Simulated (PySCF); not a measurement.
Excited-state calculation of C₂H₁₁BO₂Si₂

C₂H₁₁BO₂Si₂, SMILES OB(O)[SiH2]CC[SiH3], computed with TDDFT PBE0/def2-SVPD, vertical, gas phase, core orbitals frozen in the response (PySCF 2.14.0).

The geometry comes from this level: GFN2-xTB. It belongs to a series of runs on one base structure; here: PBE0/def2-SVPD; 25 states.

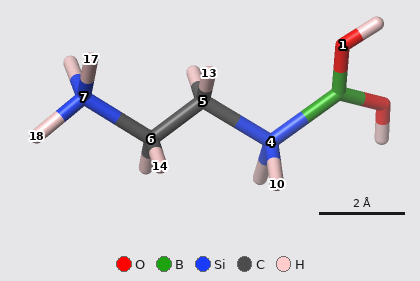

The structure (stick view, seen at a tilt; atoms are numbered from 1 in the order of the input).

The input
```
{"job": {"kind": "uv", "xc": "PBE0", "basis": "def2-SVPD", "nstates": 25, "ntriplets": 0, "tda": false}, "charge": 0, "multiplicity": 1}
O      2.878520    -0.333385    -1.368813
B      2.833942    -0.131348    -0.035723
O      3.993557    -0.374087     0.644348
Si     1.151761     0.515869     0.767933
C     -0.420661    -0.159738    -0.074007
C     -1.712543     0.414630     0.505602
Si    -3.265839    -0.295320    -0.326612
H      3.727883    -0.628233    -1.706212
H      3.992353    -0.242505     1.589909
H      1.033924     1.990032     0.770959
H      1.040977     0.176068     2.209639
H     -0.442941    -1.248993     0.010235
H     -0.375801     0.059024    -1.142934
H     -1.695105     1.501010     0.403384
H     -1.741137     0.215745     1.578514
H     -3.313613    -1.745934    -0.119820
H     -3.229550    -0.021120    -1.765775
H     -4.464486     0.314603     0.253438
```

The first line tells a small driver script what to run in PySCF; the rest is the geometry in Å.

Launch command:
```bash
OMP_NUM_THREADS=1 python <driver script> task.json out
```

What the program printed
```
coarse grid: 15504 points
cycle   1  E = -836.0647739901  dE =  4.773e-01  |g| = 8.379e-01  |ddm| = 5.288e+00
cycle   2  E = -835.9064448705  dE =  1.583e-01  |g| = 1.230e+00  |ddm| = 2.021e+00
cycle   3  E = -836.2047860189  dE = -2.983e-01  |g| = 6.457e-02  |ddm| = 1.166e+00
cycle   4  E = -836.2055183292  dE = -7.323e-04  |g| = 3.005e-02  |ddm| = 1.284e-01
cycle   5  E = -836.2057403040  dE = -2.220e-04  |g| = 7.836e-03  |ddm| = 5.065e-02
cycle   6  E = -836.2057564567  dE = -1.615e-05  |g| = 2.000e-03  |ddm| = 1.366e-02
cycle   7  E = -836.2057575452  dE = -1.088e-06  |g| = 2.804e-04  |ddm| = 3.804e-03
final grid: 138984 points
cycle   8  E = -836.3222645079  dE = -3.751e-05  |g| = 7.529e-03  |ddm| = 9.146e-02
cycle   9  E = -836.3222527292  dE =  1.178e-05  |g| = 1.046e-02  |ddm| = 2.000e-02
cycle  10  E = -836.3222778413  dE = -2.511e-05  |g| = 5.360e-04  |ddm| = 1.137e-02
cycle  11  E = -836.3222779053  dE = -6.403e-08  |g| = 1.798e-04  |ddm| = 1.046e-03
cycle  12  E = -836.3222779108  dE = -5.515e-09  |g| = 8.170e-05  |ddm| = 2.751e-04
cycle  13  E = -836.3222779123  dE = -1.493e-09  |g| = 1.589e-05  |ddm| = 1.059e-04
cycle  14  E = -836.3222779124  dE = -5.070e-11  |g| = 6.561e-06  |ddm| = 2.762e-05
```

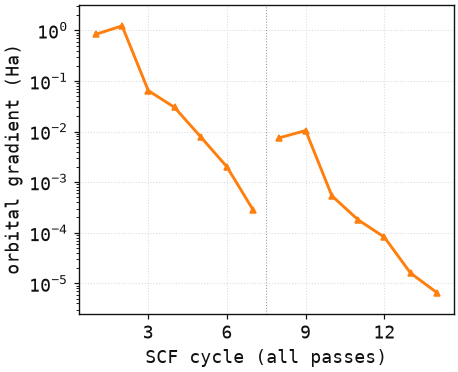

Convergence of the self-consistent field: orbital gradient against the SCF cycle. The dotted line marks the change from a coarse to the final integration grid. The first 7 cycles use a coarse grid, the final grid takes over at cycle 8, and the field converges after 14 cycles in all.

```
converged SCF energy = -836.3222779124

Static polarisability (au): isotropic 104.556, principal 84.774 96.894 132.000

Singlet excitations
state   eV       nm        f      main configurations
  1   6.1679    201.0   0.04754   H->L 0.96
  2   6.8140    182.0   0.06918   H->L+1 0.91
  3   6.9004    179.7   0.01772   H->L+2 0.81, H-1->L 0.10
  4   6.9962    177.2   0.02263   H-1->L 0.80, H->L+2 0.11
  5   7.4143    167.2   0.04052   H->L+3 0.84
  6   7.6036    163.1   0.02895   H-2->L 0.85
  7   7.6167    162.8   0.03701   H-1->L+1 0.77, H->L+4 0.10
  8   7.7639    159.7   0.16029   H->L+4 0.55, H-1->L+1 0.17, H->L+5 0.09
  9   7.8923    157.1   0.20432   H-1->L+2 0.61, H->L+4 0.13
 10   7.9487    156.0   0.01678   H->L+5 0.79, H->L+4 0.10
 11   8.0218    154.6   0.01834   H->L+6 0.82
 12   8.1528    152.1   0.00819   H-2->L+1 0.41, H->L+7 0.33, H->L+8 0.15
 13   8.1548    152.0   0.01210   H-2->L+1 0.43, H->L+7 0.32, H->L+8 0.15
 14   8.2280    150.7   0.01074   H-3->L 0.83
 15   8.2565    150.2   0.04233   H-5->L 0.55, H->L+8 0.16
 16   8.2850    149.6   0.03086   H->L+8 0.42, H->L+7 0.20, H-5->L 0.18
 17   8.3152    149.1   0.00499   H-5->L+1 0.86
 18   8.3427    148.6   0.07423   H-4->L 0.81
 19   8.4432    146.8   0.04134   H-2->L+2 0.82
 20   8.5007    145.9   0.01877   H-1->L+3 0.71
 21   8.5832    144.4   0.01518   H-3->L+2 0.56, H-3->L+3 0.18
 22   8.6570    143.2   0.00407   H->L+9 0.67
 23   8.6639    143.1   0.02239   H-4->L+2 0.46, H-4->L+3 0.22
 24   8.6957    142.6   0.02298   H->L+10 0.79, H->L+9 0.09
 25   8.7214    142.2   0.00746   H-9->L 0.27, H-8->L 0.26, H-7->L 0.17
```

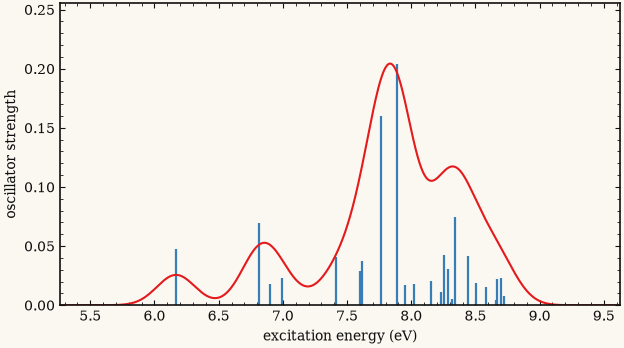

Computed excitations as sticks (degenerate states added up, dark ones marked on the axis), with a Gaussian envelope of 0.35 eV full width at half maximum, scaled to the tallest. Of the 25 states the lowest lies at 6.17 eV (f = 0.048); the strongest line is at 7.89 eV, or 157 nm (f = 0.204).

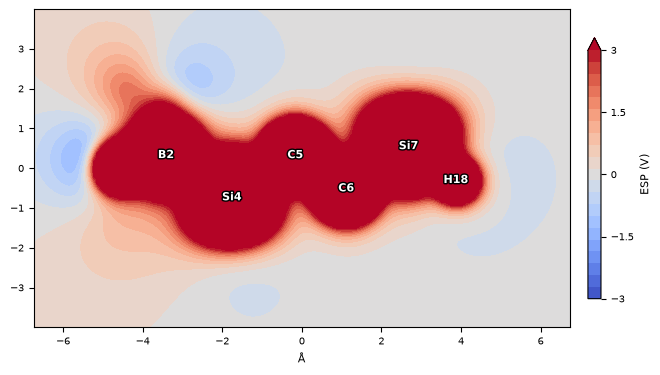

Molecular electrostatic potential on the plane of atoms C6, Si7 and H18.

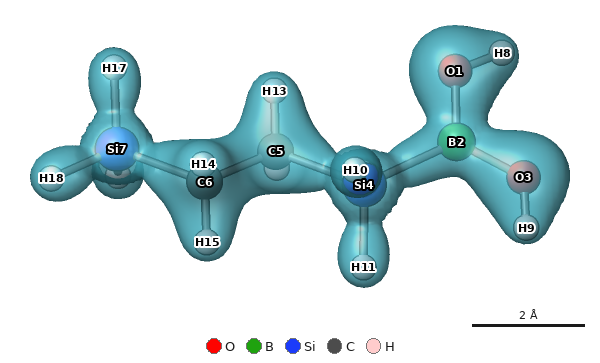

Isosurface of the total electron density at 0.6 e/Å³ (cyan), seen at a tilt. At this value the surface is in one piece. On the grid the lowest density along these lines, outside the cores, is 1.6 e/Å³ (B–O, 1.35 Å), 1.6 e/Å³ (C–C, 1.53 Å), 0.77 e/Å³ (C–Si, 1.90 Å) and 0.77 e/Å³ (Si–B, 1.97 Å).

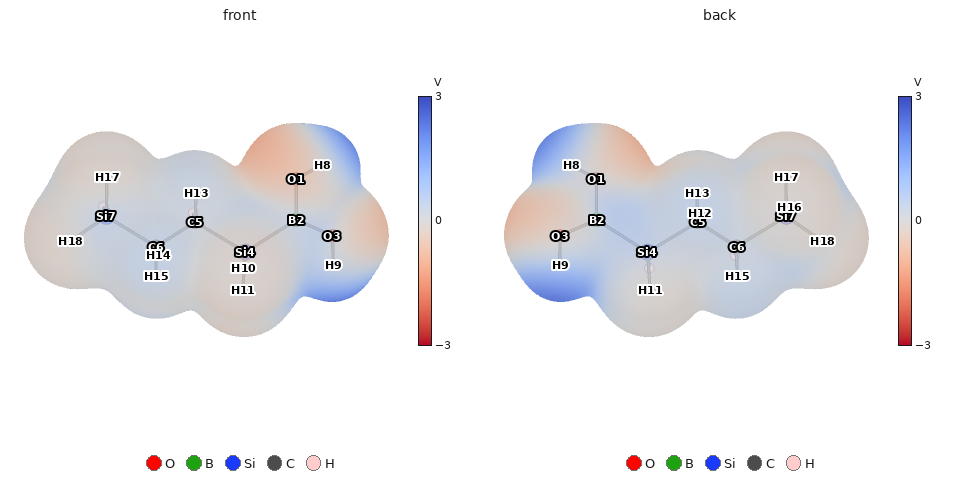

The molecular electrostatic potential painted on the density surface at 0.001 e/bohr³, seen face on and from behind; the colour scale runs from red (negative) to blue (positive). Its dipole moment is 1.73 D.

Summary

| quantity | value |
| --- | --- |
| outcome | converged |
| total energy | −836.322278 hartree |
| HOMO | −7.63 eV |
| LUMO | −0.34 eV |
| dipole moment | 1.73 D |
| mean polarisability | 104.56 a.u. |
| lowest excitation | 6.17 eV |
| hardware | 1 CPU thread, shared host |
| wall time | 83 s |
| peak memory | 0.97 GiB |

Remarks

Settings chosen away from the usual ones: PBE0/def2-SVPD; 25 states.

Hardware: one thread of Intel Xeon at 2.6 GHz. The machine was shared with other jobs.
